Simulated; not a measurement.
```xyz
9
charge 1, multiplicity 1
C    -0.4297   -0.5449   -0.0709
C     0.1000    0.5350    0.2316
C     0.6591    1.6990    0.5585
Si   -1.1323   -2.2106   -0.5413
H     0.8453    2.4605   -0.1982
H    -1.8330   -2.7237    0.6505
H    -1.9595   -1.9967   -1.7432
H     0.1639   -2.8875   -0.8145
H     0.9408    1.9126    1.5891
```

Describe the molecule in this file.

It has 9 atoms: 3 carbon, 5 hydrogen and 1 silicon (C₃H₅Si⁺). The point group is Cs. Coordination: 2 C linear; 1 C trigonal planar; 1 Si tetrahedral.

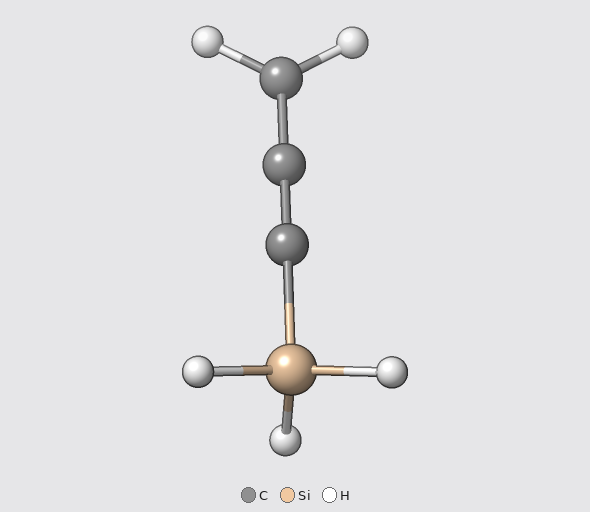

Simulated data, not a measurement (program: the program).

The PBE-D4/def2-TZVPP run behind this (9 atoms in its input) took 2 s of wall time on 2 threads of Arm Neoverse V2. The host was shared with other jobs. The program was a development build.
